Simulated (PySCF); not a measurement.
**Run report: C3H6Al (charge −1), polarizability calculation**

C3H6Al, charge −1, SMILES [AlH3-][CH]1C=C1, computed with HF/3-21G, RHF (PySCF 2.14.0).

The geometry comes from this level: GFN2-xTB.

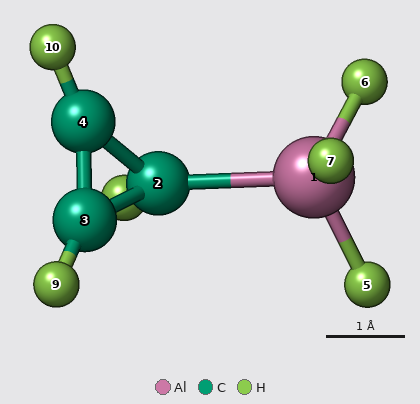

**Figure 1.** The structure (ball-and-stick view, seen at a tilt; atoms are numbered from 1 in the order of the input). Sticks mark near contacts. Bond lengths as drawn: Al–C 2.04 Å, Al–H 1.62 Å, C–C 1.29 to 1.53 Å and C–H 1.07 to 1.12 Å.

### Input file (job.py)
```python
import numpy
from pyscf import gto, scf
from pyscf.prop.polarizability import rhf

mol = gto.M(
    atom='''
Al  -1.170310   0.750830  -0.726950
C   -0.077570  -0.649730   0.272410
C    1.441100  -0.742010   0.075020
C    1.068550  -0.236830   1.203700
H   -1.737190   0.125090  -2.111880
H   -2.417120   1.248100   0.183010
H   -0.174840   1.993820  -1.041410
H   -0.502130  -1.639080   0.575290
H    2.233980  -1.034240  -0.576290
H    1.335510   0.184050   2.147110
''',
    max_memory=1860,
    charge=-1,
    verbose=3,
    spin=0,
    basis='3-21g',
)

hf = scf.RHF(mol)
hf.conv_tol = 1e-10
hf.kernel()
if not hf.converged:
    hf = hf.newton().run(hf.mo_coeff, hf.mo_occ)

energy = hf.e_tot
print('E = %.10f Eh' % energy)
pol = rhf.Polarizability(hf)
alpha = pol.polarizability()
print('isotropic polarizability %.4f bohr^3' % (numpy.trace(alpha) / 3))
alpha_w = pol.polarizability_with_freq(freq=0.0774)
beta = pol.hyper_polarizability()
```

Run on 1 thread of Arm Neoverse V1, 24 GiB of memory available, shared host.

Run as:
```bash
OMP_NUM_THREADS=1 python job.py
```

### Log
```
converged SCF energy = -356.890428922229
E = -356.8904289222 Eh
isotropic polarizability 49.4176 bohr^3
```

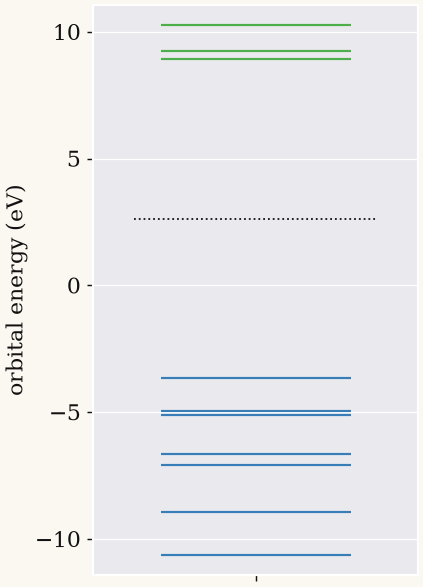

**Figure 2.** Orbital energies near the frontier; the dotted line parts filled from empty levels, and levels within 0.02 eV of each other stand side by side. Highest filled −3.66 eV, lowest empty 8.93 eV, 12.59 eV apart.

### Summary

| quantity | value |
| --- | --- |
| outcome | converged |
| total energy | −356.890429 hartree |
| basis functions | 52 |
| HOMO | −3.66 eV |
| LUMO | 8.93 eV |
| wall time | 4.8 s |
| peak memory | 0.12 GiB |

The record of the run, not the program, notes: dipole of an ion depends on the origin.
